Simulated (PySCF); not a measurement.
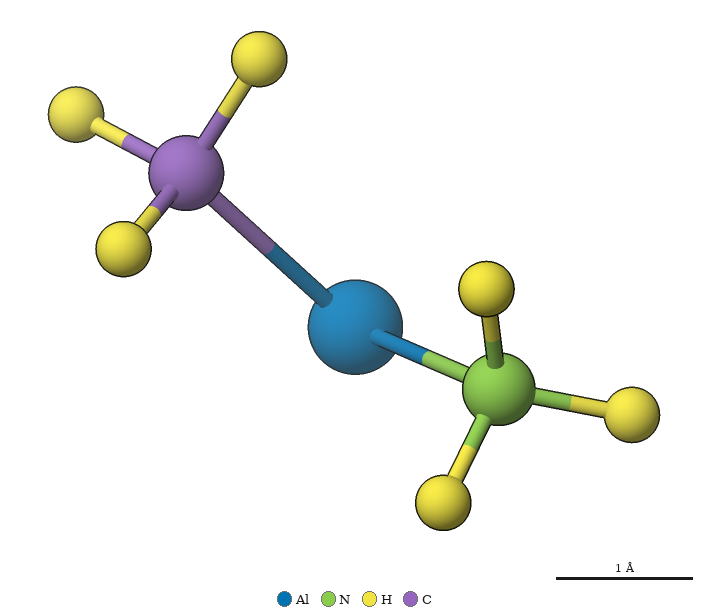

The picture comes from a calculation with PySCF.

The picture shows a molecular structure as a ball-and-stick model.

> Which formula does it have?

CH6AlN, 9 atoms: 1 carbon, 6 hydrogen, 1 aluminium and 1 nitrogen.

> How many atoms are distinct by symmetry?

9: 1 Al, 1 N, 1 H, 1 C, 1 H, 1 H, 1 H, 1 H, 1 H.

Timing: the PBE0-D4/def2-TZVP run behind this (9 atoms in its input) took 3.5 min of wall time on 4 threads of Arm Neoverse V1. The host was shared, so the time is rough.
